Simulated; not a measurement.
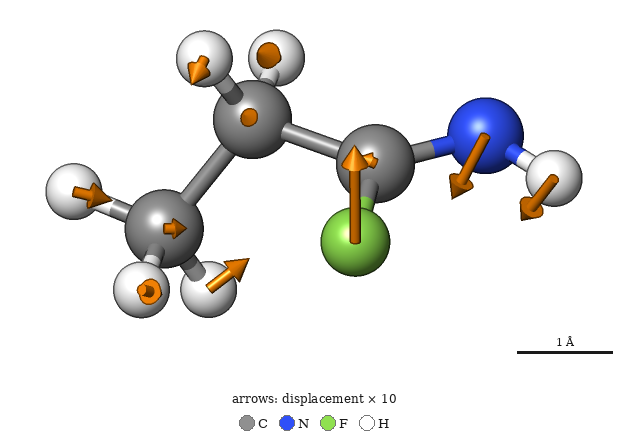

This is a relaxation of C3H6FN. The starting structure is drawn; orange arrows show the displacements, magnified 10 times. The two geometries are superimposed by the best rigid fit.

A ball-and-stick model, seen at a tilt.

The start comes from PBE-D4/def2-SVP.

Method: RKS PBE0-D4/def2-TZVP.

Input file:
```yaml
crystal:
  periodic: [false, false, false]
  atoms:
    - {symbol: C, position_ang: [-0.459482, 0.670360, 1.182384]}
    - {symbol: C, position_ang: [-0.319804, 0.503151, -0.336280]}
    - {symbol: C, position_ang: [0.539311, -0.661702, -0.727886]}
    - {symbol: N, position_ang: [0.197199, -1.621360, -1.475931]}
    - {symbol: F, position_ang: [1.785587, -0.580004, -0.157108]}
    - {symbol: H, position_ang: [-1.079236, 1.556300, 1.422018]}
    - {symbol: H, position_ang: [0.530973, 0.804541, 1.659554]}
    - {symbol: H, position_ang: [-0.941877, -0.216738, 1.640169]}
    - {symbol: H, position_ang: [-1.301854, 0.361766, -0.826114]}
    - {symbol: H, position_ang: [0.138936, 1.418791, -0.771014]}
    - {symbol: H, position_ang: [0.975646, -2.292105, -1.589292]}
basis:
  gaussian: {orbitals: def2-TZVP}
hamiltonian: {xc: pbe0, dispersion: d4}
relax: {f_tol: 0.005, max_steps: 150}
```

Run as
```bash
dft run in.yaml --threads 4 --pin off --events-out ev --progress --plain --max-ram 10444MiB
```

### Which element moves most?

Fluorine: up to 0.12 Å, against 0.09 Å for nitrogen.

### What happened in the run?

Over 8 geometry steps the energy falls by 5.17 kJ/mol. The largest force component goes from 0.88 to 0.0011 eV/Å. The largest move after the best rigid fit is that of F5, 0.12 Å. Largest moves by element: F 0.12 Å, N 0.09 Å, H 0.08 Å, C 0.03 Å. Among the contacts that change: C2–H10 1.113 → 1.095 Å, C3–N4 1.264 → 1.247 Å, C1–H6 1.107 → 1.091 Å, C3–F5 1.373 → 1.357 Å. Cost: 24 s on 4 threads of Arm Neoverse V1, on a shared host.
